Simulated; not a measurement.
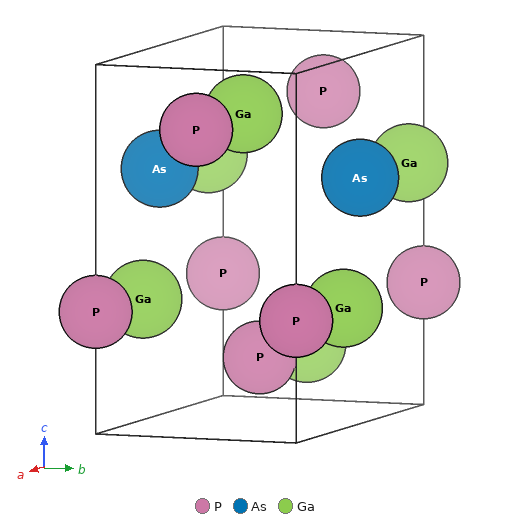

The structure above is drawn in spheres-only style and viewed slightly off an axis. The frame is the conventional unit cell; atoms at its boundary are shown with their periodic copies.

Ga$_{4}$AsP$_{3}$, space group Pm (No. 6), a = 6.397 Å, b = 3.881 Å, c = 6.717 Å, α = 90.00°, β = 90.01°, γ = 90.00°. Starting structure: a structure type filled with these elements by a generator (whether the compound takes this form wasn't checked). Earlier steps of the study, as a rule a relaxation of our own, may have changed the cell and positions, so they can lie some per cent off the listed ones. An electronic-structure calculation with the program was run on it.

This one geometry was computed with an electronic-structure code (DFT, plane waves, PAW) at five levels of theory: HSE06, PBE with spin-orbit coupling, PBE, r2SCAN and PBE0. It was relaxed beforehand with r2SCAN.

> Which level gives the highest pressure at this volume, and what does that say about its equilibrium volume?

Highest: PBE with spin-orbit coupling (2.5 GPa) and PBE (2.5 GPa), which points to the largest equilibrium volume. Lowest, with the smallest volume: r2SCAN (0.0 GPa) and PBE0 (0.4 GPa). Levels within 0.5 GPa of each other can't be told apart.

> How does the band gap change with the level of theory?

PBE with spin-orbit coupling: a gap of 1.08 eV, direct; PBE: a gap of 1.12 eV, direct; r2SCAN: a gap of 1.49 eV, direct; HSE06: a gap of 1.92 eV, direct; PBE0: a gap of 2.60 eV, direct.

> Collect the results in a table.

| level | cutoff (eV) | k-mesh of the run's cell | gap (eV) | pressure (GPa) |
| --- | --- | --- | --- | --- |
| HSE06 | 420 | 2×4×2 | 1.92 | 0.6 |
| PBE with spin-orbit coupling | 420 | 4×6×4 | 1.08 | 2.5 |
| PBE | 420 | 4×6×4 | 1.12 | 2.5 |
| r2SCAN | 500 | 4×6×4 | 1.49 | 0.0 |
| PBE0 | 420 | 2×4×2 | 2.60 | 0.4 |

Gaps are taken on the k-mesh, the band path or extra points of each run.

Timing: 5 timed runs behind this (inputs of 8 atoms) took 12 to 69 s of wall time each (median 49 s), on 4 threads of Intel Xeon Platinum 8375C (Ice Lake). Of these: PBE band structure, 12 s; r2SCAN single point, 14 s; PBE0 single point, 68 s; HSE06 single point, 69 s. Launch command: `dft run input.yaml --threads 4 --pin off --max-ram 6451MiB --backend cpu --events-out ev --progress --plain --runs-dir out`. Each time covers all that its run computed. The hosts were shared with other jobs. The program was a development build.
